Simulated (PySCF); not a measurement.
# C2H5NO (SMILES CC=NO): levels of theory compared

We compute a comparison of 6 runs (BHLYP/def2-SVP, PBE0/def2-SVP, TPSS/def2-SVP, r2SCAN/def2-SVP, revPBE/def2-SVP, wB97X/def2-SVP) of C2H5NO. The job is set up through a Python script.

The results are computed with PySCF 2.14.0.

2 further runs of the same task are left out: 2 set aside as unsound or not needed.

**1. Starting point**

C2H5NO has 9 atoms, charge 0, and is taken as a singlet. As SMILES, `CC=NO`. The C1–H6 distance was set to 1.629 Å, away from the relaxed value. At this shape a bond of the SMILES string is far longer than usual.

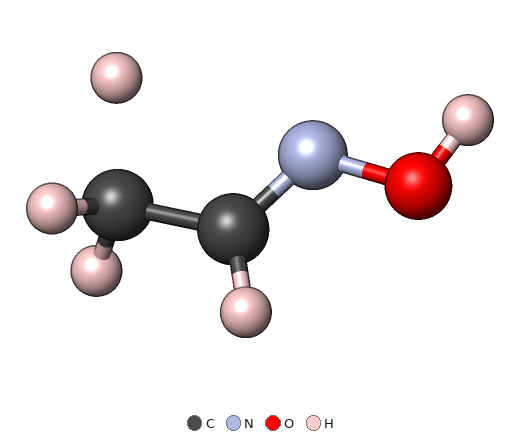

The structure, seen from a chosen angle (carbon dark grey, nitrogen light blue, oxygen red, hydrogen pink).

**2. A single-point energy at BHLYP/def2-SVP (run 1)**

Input file run.py:

```python
from pyscf import gto, dft

mol = gto.Mole()
mol.atom = '''
C       -1.320375       0.286020       0.376305
C       -0.501135      -0.532180      -0.551235
N        0.755755      -0.449430      -0.521955
O        1.437035      -1.253760      -1.435255
H       -1.931185      -0.365660       0.999545
H       -0.358960       1.201220       1.321310
H       -1.991125       0.928550      -0.192885
H       -1.024105      -1.193050      -1.244875
H        2.370385      -1.062190      -1.270915
'''
mol.verbose = 3
mol.max_memory = 1860
mol.basis = 'def2-svp'
mol.build()

myscf = dft.RKS(mol)
myscf.xc = 'bhandhlyp'
myscf.conv_tol = 1e-10
myscf.grids.level = 5
myscf.kernel()
if not myscf.converged:
    myscf = myscf.newton().run(myscf.mo_coeff, myscf.mo_occ)

e_tot = myscf.e_tot
print('Final energy', e_tot)
```

The run is started by

```sh
$ OMP_NUM_THREADS=1 python run.py
```

Standard output:

```text
converged SCF energy = -208.766816814441
Final energy -208.76681681444146
```

Run time: 28 s. Hardware: 1 thread of Arm Neoverse N1, shared host; peak memory 0.41 GiB.

**3. The energy at PBE0/def2-SVP (run 2)**

Input file calc.py:

```python
from pyscf import gto, dft

molecule = gto.M(
    atom='''
C     -2.495147     0.540499     0.711113
C     -0.947008    -1.005674    -1.041683
N      1.428170    -0.849300    -0.986352
O      2.715603    -2.369263    -2.712239
H     -3.649411    -0.690997     1.888866
H     -0.678336     2.269977     2.496914
H     -3.762681     1.754705    -0.364500
H     -1.935278    -2.254538    -2.352473
H      4.479378    -2.007248    -2.401681
''',
    basis='def2-svp',
    verbose=3,
    unit='bohr',
    charge=0,
    max_memory=1860,
)

myscf = dft.RKS(molecule, xc='pbe0')
myscf.grids.level = 5
myscf.conv_tol = 1e-10
myscf.kernel()
if not myscf.converged:
    myscf = myscf.newton().run(myscf.mo_coeff, myscf.mo_occ)

energy = myscf.e_tot
print('Final energy', energy)
```

The run is started by

```sh
$ OMP_NUM_THREADS=1 python calc.py
```

Standard output:

```text
converged SCF energy = -208.66175608967
Final energy -208.66175608966955
```

Run time: 28 s. Hardware: 1 thread of Arm Neoverse N1, shared host; peak memory 0.41 GiB.

Runs 3 to 5 aren't shown in full; the table further down has their settings and results.

**4. The energy at wB97X/def2-SVP (run 6)**

Input file run.py:

```python
from pyscf import gto, dft

mol = gto.Mole()
mol.atom = [
    ('C', (-1.320375, 0.286020, 0.376305)),
    ('C', (-0.501135, -0.532180, -0.551235)),
    ('N', (0.755755, -0.449430, -0.521955)),
    ('O', (1.437035, -1.253760, -1.435255)),
    ('H', (-1.931185, -0.365660, 0.999545)),
    ('H', (-0.358960, 1.201220, 1.321310)),
    ('H', (-1.991125, 0.928550, -0.192885)),
    ('H', (-1.024105, -1.193050, -1.244875)),
    ('H', (2.370385, -1.062190, -1.270915)),
]
mol.verbose = 3
mol.basis = 'def2-svp'
mol.max_memory = 1860
mol.charge = 0
mol.build()

mf = dft.RKS(mol)
mf.xc = 'wb97x'
mf.conv_tol = 1e-10
mf.grids.level = 5
mf.kernel()
if not mf.converged:
    mf = mf.newton().run(mf.mo_coeff, mf.mo_occ)

e_tot = mf.e_tot
print('E = %.10f Eh' % e_tot)
```

The run is started by

```sh
$ OMP_NUM_THREADS=1 python run.py
```

Standard output:

```text
converged SCF energy = -208.841520569133
E = -208.8415205691 Eh
```

Wall time 36 s (1 thread of Arm Neoverse N1, shared host); peak memory 0.4 GiB.

**5. All runs side by side**

```csv
run,level,energy (Eh),dipole moment (D),HOMO energy (eV),LUMO energy (eV),wall time
1,BHLYP/def2-SVP,-208.766817,0.68,-8.64,1.05,28 s
2,PBE0/def2-SVP,-208.661756,0.50,-7.33,0.02,28 s
3,TPSS/def2-SVP,-208.938792,0.45,-5.95,-0.76,56 s
4,r2SCAN/def2-SVP,-208.781312,0.46,-6.20,-0.77,54 s
5,revPBE/def2-SVP,-208.850511,0.38,-5.83,-0.93,29 s
6,wB97X/def2-SVP,-208.841521,0.57,-9.73,2.27,36 s
```

**6. Summary of results**

```
            quantity          value
 run 6: total energy  -208.84152 Eh
run 6: dipole moment         0.57 D
  run 6: HOMO energy       -9.73 eV
  run 6: LUMO energy        2.27 eV
run 6: HOMO–LUMO gap       12.00 eV
```

**Reading.** The dipole moment (its size) runs from 0.38 D (revPBE/def2-SVP) to 0.68 D (BHLYP/def2-SVP). The HOMO–LUMO gap runs from 4.90 eV (revPBE/def2-SVP) to 12.00 eV (wB97X/def2-SVP). Totals of different functionals can't be ranked against each other. All runs together took 3.9 min, the longest 56 s.
